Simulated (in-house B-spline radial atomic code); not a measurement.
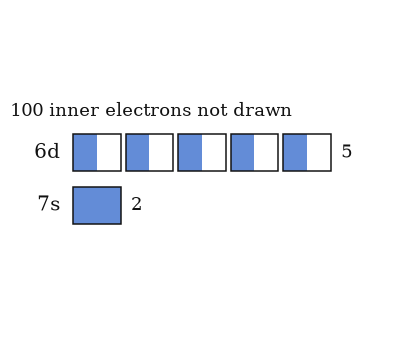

Figure 1. The outer shells as the input fills them: a box for each of the 2l + 1 orbitals, shaded by the share of the shell that is filled, with the electron count at the right.

RPA and GW calculation, with input and output: Rg⁴⁺

Rg⁴⁺, configuration [Rn] 5f14 6d5 7s2. Level asked for: RPA, second-order and SOSEX correlation energies and G0W0 (contour deformation) on a scalar-relativistic (spin-free one-electron X2C) mean field, all electrons, B-spline basis (in-house B-spline radial atomic code).

**Input**
```
Z = 111
electrons = 107.0
configuration = [Rn] 5f14 6d5 7s2
hamiltonian = x2c
method = pbe0
lmax = 9
frozen_shells = 10
rms_radius = 6.0522139476378785
spin_polarised = True
box_radius = 11.96
intervals = 66
```

Hardware: 1 thread of Intel Xeon (Sapphire Rapids), 192 GiB of memory available, shared host.

Launched within a batch (the task file carries these settings):
```bash
python <driver script> task.json out
```

The program writes its results to a structured record and prints no log; tables and figures of this report are taken from that record.

**Outcome**

```tsv
quantity	value
outcome	refused by the program
```

**What went wrong**

The program refused the input; the driver noted: an empty level lies below or at an occupied one.

Run time: the run behind this lasted 1 s of wall time on one thread of Intel Xeon Platinum 8488C (Sapphire Rapids). The machine was shared, so the time is rough.
